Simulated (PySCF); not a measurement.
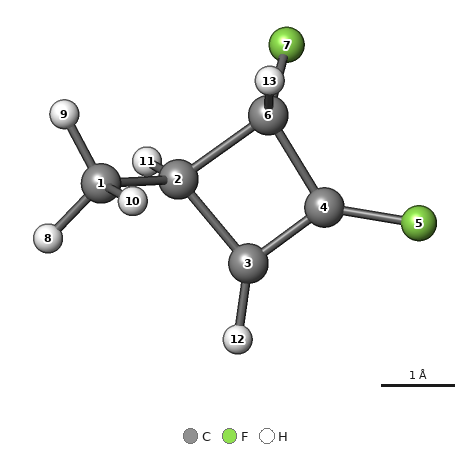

**Figure 1.** The structure as given in the input (ball-and-stick view, seen at a tilt; atoms are numbered from 1 in the order of the input). Bond lengths as drawn: C–C 1.33 to 1.56 Å, C–F 1.33 to 1.37 Å and C–H 1.07 to 1.09 Å.

## C5H6F2: excited-state calculation

The run: excited-state calculation of C5H6F2. Method and program: TDDFT PBE0/def2-SVPD, vertical, gas phase, core orbitals frozen in the response (PySCF 2.14.0).

The geometry comes from this level: GFN2-xTB.

Input
```
{"job": {"kind": "uv", "xc": "PBE0", "basis": "def2-SVPD", "nstates": 6, "ntriplets": 2}, "charge": 0, "multiplicity": 1}
C      1.637802    -0.147071     0.065087
C      0.218343     0.100723     0.543386
C     -0.765036    -1.041441     0.368842
C     -1.563693    -0.327602    -0.413167
F     -2.710425    -0.572308    -1.044567
C     -0.708107     0.907728    -0.417562
F     -1.260338     2.037368     0.125703
H      2.137100    -0.844115     0.733202
H      2.200593     0.782925     0.052131
H      1.634469    -0.571010    -0.936355
H      0.214866     0.528921     1.547103
H     -0.768746    -2.048068     0.736573
H     -0.271217     1.194437    -1.378104
```

The first line tells a small driver script what to run in PySCF; the rest is the geometry in Å.

Launched with:
```bash
OMP_NUM_THREADS=1 python <driver script> task.json out
```

What the program printed
```
coarse grid: 11328 points
cycle   1  E = -392.9581626231  dE =  9.940e-01  |g| = 5.788e-01  |ddm| = 5.661e+00
cycle   2  E = -392.9019448805  dE =  5.622e-02  |g| = 8.168e-01  |ddm| = 1.531e+00
cycle   3  E = -393.0207858919  dE = -1.188e-01  |g| = 8.400e-02  |ddm| = 9.434e-01
cycle   4  E = -393.0222042480  dE = -1.418e-03  |g| = 3.318e-02  |ddm| = 2.079e-01
cycle   5  E = -393.0224473513  dE = -2.431e-04  |g| = 1.098e-02  |ddm| = 7.409e-02
cycle   6  E = -393.0224697445  dE = -2.239e-05  |g| = 4.255e-03  |ddm| = 2.144e-02
cycle   7  E = -393.0224740501  dE = -4.306e-06  |g| = 6.461e-04  |ddm| = 7.475e-03
final grid: 111480 points
cycle   8  E = -393.0779139032  dE = -3.155e-05  |g| = 8.408e-03  |ddm| = 1.066e-01
cycle   9  E = -393.0778981744  dE =  1.573e-05  |g| = 1.242e-02  |ddm| = 2.949e-02
cycle  10  E = -393.0779298071  dE = -3.163e-05  |g| = 1.335e-03  |ddm| = 1.636e-02
cycle  11  E = -393.0779301709  dE = -3.639e-07  |g| = 2.530e-04  |ddm| = 2.206e-03
cycle  12  E = -393.0779301818  dE = -1.089e-08  |g| = 1.386e-04  |ddm| = 7.995e-04
cycle  13  E = -393.0779301863  dE = -4.459e-09  |g| = 2.655e-05  |ddm| = 2.383e-04
cycle  14  E = -393.0779301864  dE = -1.556e-10  |g| = 9.255e-06  |ddm| = 6.871e-05
```

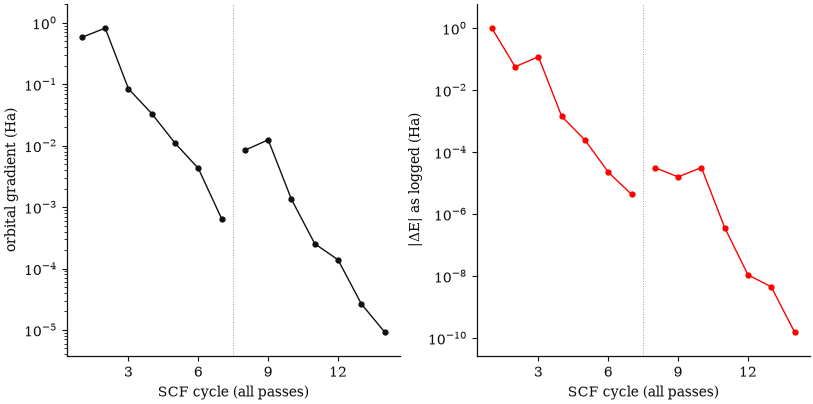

**Figure 2.** Convergence of the self-consistent field: orbital gradient and size of the energy change against the SCF cycle. The dotted line marks the change from a coarse to the final integration grid. The first 7 cycles use a coarse grid, the final grid takes over at cycle 8, and the field converges after 14 cycles in all.

```
converged SCF energy = -393.0779301864

Static polarisability (au): isotropic 57.747, principal 48.441 57.835 66.964

Singlet excitations
state   eV       nm        f      main configurations
  1   6.8327    181.5   0.13982   H->L 0.92
  2   7.3983    167.6   0.00732   H-1->L 0.77, H->L+1 0.17
  3   7.4650    166.1   0.01508   H->L+1 0.70, H-1->L 0.20
  4   7.5577    164.1   0.00874   H-2->L 0.92
  5   7.7206    160.6   0.02193   H->L+2 0.90
  6   8.2370    150.5   0.00888   H->L+3 0.92

Triplet excitations (Tamm-Dancoff, eV): 4.3547 7.0314
```

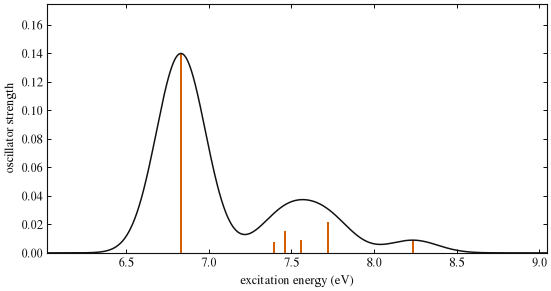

**Figure 3.** Computed excitations as sticks (degenerate states added up, dark ones marked on the axis), with a Gaussian envelope of 0.35 eV full width at half maximum, scaled to the tallest. Of the 6 states the lowest lies at 6.83 eV (f = 0.140); the strongest line is at 6.83 eV, or 181 nm (f = 0.140).

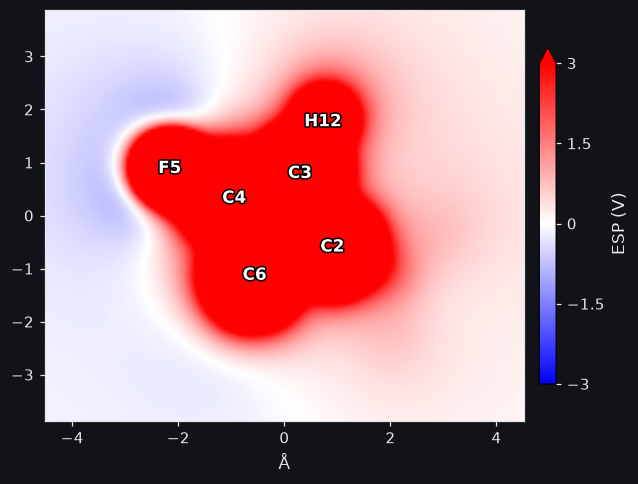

**Figure 4.** Molecular electrostatic potential on the plane of atoms C2, C6 and C4. The section cuts through C, F and H sites.

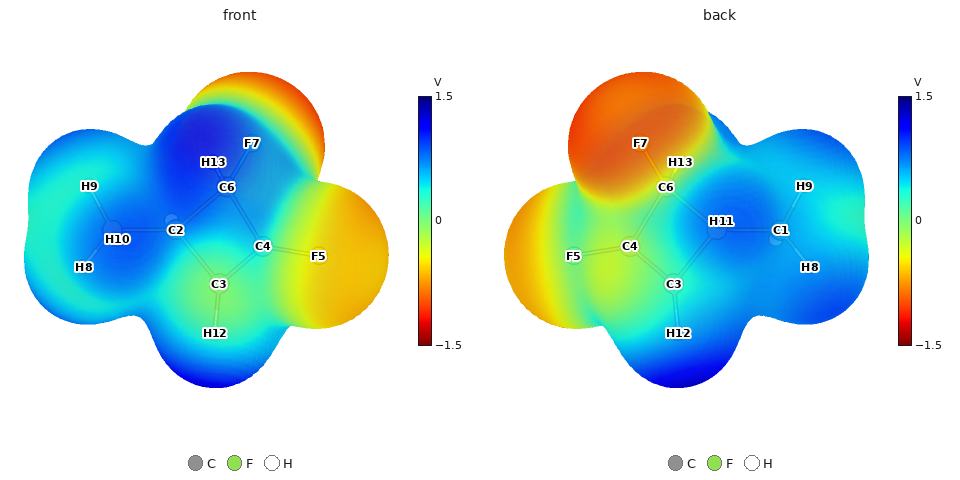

**Figure 5.** The electrostatic potential painted on the density surface at 0.002 e/bohr³, seen face on and from behind; red is negative and blue positive. A positive charge is drawn to the negative regions and a negative charge to the positive ones.

Key numbers

- outcome: converged
- total energy: −393.077930 hartree
- HOMO: −7.75 eV
- LUMO: −0.25 eV
- dipole moment: 2.64 D
- mean polarisability: 57.75 a.u.
- lowest singlet excitation: 6.83 eV
- hardware: 1 CPU thread, shared host
- wall time: 40 s
- peak memory: 0.77 GiB

Hardware: one thread of Arm Neoverse V1. The machine was shared with other jobs.
